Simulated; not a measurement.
# Run report: C$_{2}$H$_{8}$SSi, nudged elastic band (part 2 of 2)

C$_{2}$H$_{8}$SSi; RKS B3LYP-D4/def2-SVP. It belongs to a series of runs on one base structure; here: band between the two ends.

Geometry of the input (Å):
```
Si -0.0761  0.2500  -0.4533
H  -0.6614  1.4506  -1.1229
S  0.4373  -1.2396  -1.9496
H  -0.8221  -1.3788  -2.4260
C  1.5465  0.6986  0.3820
C  -1.3227  -0.4345  0.7791
H  1.9969  -0.1848  0.8625
H  2.2705  1.1033  -0.3424
H  1.3781  1.4617  1.1596
H  -0.9186  -1.3247  1.2870
H  -2.2615  -0.7241  0.2800
H  -1.5669  0.3225  1.5437
```

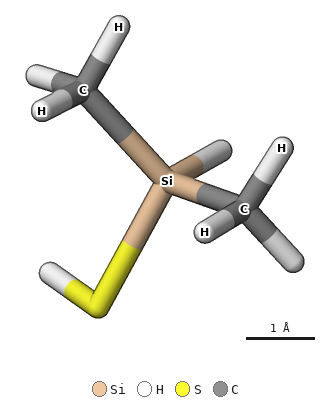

Figure 1. The starting structure (stick view, seen at a tilt).

```
Total energy: -20910.87920375 eV, -768.4606368347 hartree
Atom 0 at     0.050198    -0.306473    -0.400233 Å, force     0.000145    -0.004370     0.000095 eV/Å
Atom 1 at    -0.660033     0.926376    -1.414631 Å, force    -0.001277     0.000008     0.003159 eV/Å
Atom 2 at     0.286163    -1.601974    -1.965544 Å, force    -0.001307     0.000436    -0.001641 eV/Å
Atom 3 at    -0.436704     0.134348    -1.960644 Å, force     0.002209    -0.002593    -0.001191 eV/Å
Atom 4 at     1.495154     0.657193     0.289639 Å, force    -0.000340     0.008130     0.003719 eV/Å
Atom 5 at    -1.332384    -0.522086     0.838831 Å, force    -0.000310     0.003746    -0.000876 eV/Å
Atom 6 at     2.072353    -0.020601     0.943764 Å, force    -0.000620    -0.000542    -0.001347 eV/Å
Atom 7 at     2.164930     0.985411    -0.518680 Å, force    -0.000758    -0.001811    -0.000385 eV/Å
Atom 8 at     1.177733     1.525961     0.887945 Å, force     0.002598    -0.002046    -0.000524 eV/Å
Atom 9 at    -1.033890    -1.319129     1.543127 Å, force     0.001332     0.000055    -0.000980 eV/Å
Atom 10 at    -2.254104    -0.852867     0.338171 Å, force    -0.000506    -0.000426    -0.000628 eV/Å
Atom 11 at    -1.529418     0.393842     1.418054 Å, force    -0.001167    -0.000588     0.000598 eV/Å
Dipole moment:    -0.100439     0.518788     0.596654 e Å
this run last wrote the band of iteration 13 to [file]
```

**The last band as extended XYZ (Å, eV, eV/Å)**
```
12
Properties=species:S:1:pos:R:3:forces:R:3 image=0 energy=-20913.04892
Si   -0.0761    0.2500   -0.4533   -0.0035  -0.0061   0.0017
H    -0.6614    1.4506   -1.1229   -0.0030   0.0069  -0.0022
S     0.4373   -1.2396   -1.9496    0.0035  -0.0031  -0.0023
H    -0.8221   -1.3788   -2.4260   -0.0006   0.0014   0.0017
C     1.5465    0.6986    0.3820    0.0022  -0.0001   0.0014
C    -1.3227   -0.4345    0.7791    0.0003  -0.0010   0.0006
H     1.9969   -0.1848    0.8625    0.0007   0.0002  -0.0002
H     2.2705    1.1033   -0.3424    0.0004  -0.0008   0.0002
H     1.3781    1.4617    1.1596   -0.0005   0.0010  -0.0002
H    -0.9186   -1.3247    1.2870   -0.0008   0.0010  -0.0012
H    -2.2615   -0.7241    0.2800    0.0012   0.0004   0.0004
H    -1.5669    0.3225    1.5437    0.0001   0.0002   0.0001
12
Properties=species:S:1:pos:R:3:forces:R:3 image=1 energy=-20913.02689
Si   -0.0981    0.1692   -0.4279    0.0032   0.0105  -0.0014
H    -0.6962    1.3157   -1.1750   -0.0002   0.0145  -0.0005
S     0.3731   -1.3700   -1.8946    0.0135   0.0119  -0.0015
H    -0.6139   -1.0046   -2.7433   -0.0283  -0.0415  -0.0003
C     1.5239    0.6805    0.3719    0.0001   0.0074   0.0057
C    -1.3258   -0.4446    0.8604    0.0011   0.0047  -0.0056
H     1.9788   -0.1575    0.9247   -0.0063  -0.0082  -0.0037
H     2.2428    1.0175   -0.3909    0.0037   0.0061   0.0089
H     1.3590    1.5066    1.0834    0.0043  -0.0057   0.0127
H    -0.9063   -1.2866    1.4347    0.0077   0.0001  -0.0135
H    -2.2591   -0.7894    0.3878    0.0005   0.0031  -0.0033
H    -1.5783    0.3631    1.5685    0.0008  -0.0028   0.0025
12
Properties=species:S:1:pos:R:3:forces:R:3 image=2 energy=-20912.94319
Si   -0.0975    0.0544   -0.3837   -0.0374   0.0887  -0.0047
H    -0.7006    1.1725   -1.1644   -0.0358   0.1147   0.0537
S     0.2101   -1.4634   -1.9088    0.0021   0.0185   0.0474
H    -0.3181   -0.5696   -2.7696    0.0219  -0.1966  -0.2889
C     1.5236    0.6592    0.3437   -0.0068   0.0124   0.0175
C    -1.3427   -0.4922    0.9101   -0.0009   0.0136   0.0176
H     2.0383   -0.0938    0.9612   -0.0325  -0.0299  -0.0045
H     2.2013    0.9577   -0.4718    0.0135   0.0020   0.0317
H     1.3236    1.5452    0.9690    0.0613   0.0069   0.0502
H    -0.9805   -1.3089    1.5541    0.0435  -0.0014  -0.0189
H    -2.2639   -0.8312    0.4103   -0.0011  -0.0035   0.0319
H    -1.5938    0.3702    1.5496   -0.0279  -0.0255   0.0671
12
Properties=species:S:1:pos:R:3:forces:R:3 image=3 energy=-20912.29253
Si   -0.0378   -0.0870   -0.3799   -0.2722   0.6915   0.0624
H    -0.6523    1.0086   -1.2318    0.0092   0.2477   0.5783
S     0.2140   -1.4680   -2.0029   -0.1995   0.4282  -0.1211
H    -0.3524   -0.2399   -2.3245    0.2617  -1.1795  -1.1464
C     1.5246    0.6455    0.3204    0.0820  -0.0083   0.1002
C    -1.3396   -0.5307    0.8760   -0.0158  -0.0494   0.1149
H     2.0892   -0.0430    0.9644    0.0535  -0.0371   0.0641
H     2.1756    0.9734   -0.5048    0.0169  -0.0010   0.0458
H     1.2270    1.5291    0.9092    0.1317   0.0273   0.0695
H    -1.0374   -1.3299    1.5670    0.0125  -0.0545   0.0728
H    -2.2576   -0.8424    0.3540    0.0029  -0.0062   0.0487
H    -1.5533    0.3843    1.4527   -0.0828  -0.0586   0.1108
12
Properties=species:S:1:pos:R:3:forces:R:3 image=4 energy=-20910.87895
Si    0.0502   -0.3065   -0.4002    0.0001  -0.0044   0.0001
H    -0.6600    0.9264   -1.4146   -0.0013   0.0000   0.0032
S     0.2862   -1.6020   -1.9655   -0.0013   0.0004  -0.0016
H    -0.4367    0.1343   -1.9606    0.0022  -0.0026  -0.0012
C     1.4952    0.6572    0.2896   -0.0003   0.0081   0.0037
C    -1.3324   -0.5221    0.8388   -0.0003   0.0037  -0.0009
H     2.0724   -0.0206    0.9438   -0.0006  -0.0005  -0.0013
H     2.1649    0.9854   -0.5187   -0.0008  -0.0018  -0.0004
H     1.1777    1.5260    0.8879    0.0026  -0.0020  -0.0005
H    -1.0339   -1.3191    1.5431    0.0013   0.0001  -0.0010
H    -2.2541   -0.8529    0.3382   -0.0005  -0.0004  -0.0006
H    -1.5294    0.3938    1.4181   -0.0012  -0.0006   0.0006
12
Properties=species:S:1:pos:R:3:forces:R:3 image=5 energy=-20911.77231
Si    0.2345   -0.6714   -0.2542    0.0244  -0.0832   0.0364
H    -0.9240    1.3571   -1.6795   -0.0340   0.0515  -0.0586
S     0.4913   -1.9833   -1.6953    0.0322  -0.0442   0.0487
H    -0.7280    0.7167   -2.0498   -0.0569   0.1338   0.0005
C     1.5220    0.5830    0.2820   -0.0263  -0.0255  -0.0042
C    -1.2724   -0.6074    0.8626    0.0078  -0.0153  -0.0270
H     2.1576    0.1127    1.0519    0.0317   0.0089   0.0288
H     2.1707    0.8613   -0.5603    0.0240  -0.0094  -0.0144
H     1.0741    1.4865    0.7253   -0.0154  -0.0035  -0.0211
H    -1.1041   -1.2963    1.7080   -0.0035  -0.0120   0.0423
H    -2.1696   -0.9551    0.3302    0.0047  -0.0201  -0.0135
H    -1.4520    0.3961    1.2788    0.0114   0.0190  -0.0179
12
Properties=species:S:1:pos:R:3:forces:R:3 image=6 energy=-20911.82850
Si    0.3029   -0.7997   -0.1724    0.0020   0.0222   0.0139
H    -1.1186    1.6637   -1.8289    0.0022   0.0012  -0.0012
S     0.5918   -2.1437   -1.5743   -0.0107   0.0140  -0.0029
H    -0.9614    1.0312   -2.2224    0.0078  -0.0055   0.0008
C     1.5747    0.4840    0.3390   -0.0114  -0.0204   0.0013
C    -1.2518   -0.6421    0.8637    0.0345   0.0003  -0.0145
H     2.2858    0.0274    1.0497   -0.0091  -0.0011   0.0045
H     2.1551    0.8178   -0.5337    0.0113  -0.0021  -0.0060
H     1.1128    1.3527    0.8336   -0.0030   0.0102  -0.0104
H    -1.0129   -0.7822    1.9325   -0.0129  -0.0066  -0.0109
H    -2.0054   -1.3809    0.5586   -0.0033  -0.0129   0.0208
H    -1.6729    0.3718    0.7544   -0.0075   0.0008   0.0046
12
Properties=species:S:1:pos:R:3:forces:R:3 image=7 energy=-20911.82527
Si    0.3073   -0.8238   -0.0887    0.0018   0.0060   0.0043
H    -1.0136    1.5465   -1.9439    0.0011  -0.0007  -0.0052
S     0.6419   -2.2558   -1.3894   -0.0029   0.0021  -0.0017
H    -0.8475    0.8966   -2.3039    0.0037  -0.0046  -0.0001
C     1.5636    0.4943    0.3698   -0.0023  -0.0092   0.0007
C    -1.2940   -0.5845    0.8548    0.0214  -0.0046   0.0048
H     2.5642    0.0476    0.4738    0.0014   0.0015  -0.0079
H     1.6230    1.2341   -0.4467   -0.0083   0.0068   0.0013
H     1.2979    1.0252    1.2971    0.0029  -0.0038   0.0074
H    -1.1118   -0.7117    1.9364   -0.0083   0.0017  -0.0038
H    -2.0553   -1.3084    0.5327   -0.0043   0.0019   0.0005
H    -1.6757    0.4400    0.7076   -0.0062   0.0030  -0.0005
12
Properties=species:S:1:pos:R:3:forces:R:3 image=8 energy=-20911.84218
Si    0.2942   -0.7925   -0.0578   -0.0022   0.0073  -0.0028
H    -0.9780    1.3814   -2.2773    0.0025  -0.0052  -0.0021
S     0.5906   -2.2162   -1.3774    0.0013  -0.0016   0.0133
H    -0.7337    0.6810   -2.4526   -0.0041   0.0125   0.0030
C     1.5598    0.5053    0.4207   -0.0030  -0.0044  -0.0084
C    -1.2990   -0.5243    0.8933    0.0040  -0.0057   0.0041
H     2.5437    0.2783   -0.0133   -0.0034  -0.0027  -0.0004
H     1.2293    1.4906    0.0475    0.0018   0.0024   0.0058
H     1.6500    0.5854    1.5170    0.0024  -0.0025  -0.0016
H    -1.1327   -0.7208    1.9672   -0.0027   0.0077  -0.0108
H    -2.0931   -1.1923    0.5311    0.0058   0.0025   0.0001
H    -1.6310    0.5241    0.8015   -0.0025  -0.0103  -0.0003
```

**Key numbers**

| quantity | value |
| --- | --- |
| outcome | converged |
| highest image above the start | 2.170 eV |
| highest image above the end | 0.963 eV |
| wall time | 4 min (CPU time 7.8 min) |
| peak memory | 0.22 GiB |

Whether the highest image is a saddle point, and of what order, was not checked.

Hardware: 2 threads of Arm Neoverse V1. The host was shared, and the program was a development build.
